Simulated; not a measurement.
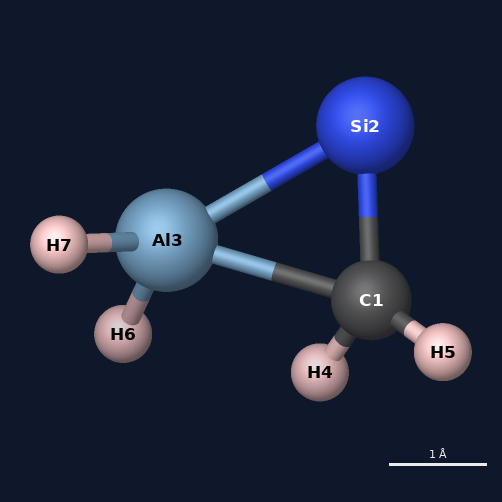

The view is orthographic, and the bar gives the scale. Charge −1, singlet. The geometry was computed by an optimisation with PBE0-D4/def2-TZVPD. No frequency run is at hand to confirm it as a minimum.

Give an XYZ file in the frame of the picture: x to the right, y up, z towards the viewer, origin at the mean of the atomic positions.

```xyz
7
CH4AlSi
C    1.11  -0.19   0.14
Si   1.05   1.61   0.09
Al  -1.01   0.42  -0.15
H    0.58  -0.94  -0.49
H    1.85  -0.73   0.74
H   -1.46  -0.54  -1.37
H   -2.12   0.38   1.05
```

Cost: the PBE0-D4/def2-TZVPD run behind this (7 atoms in its input) took 22 s of wall time on 2 threads of Arm Neoverse V1. The host was shared with other jobs. The program was a development build.
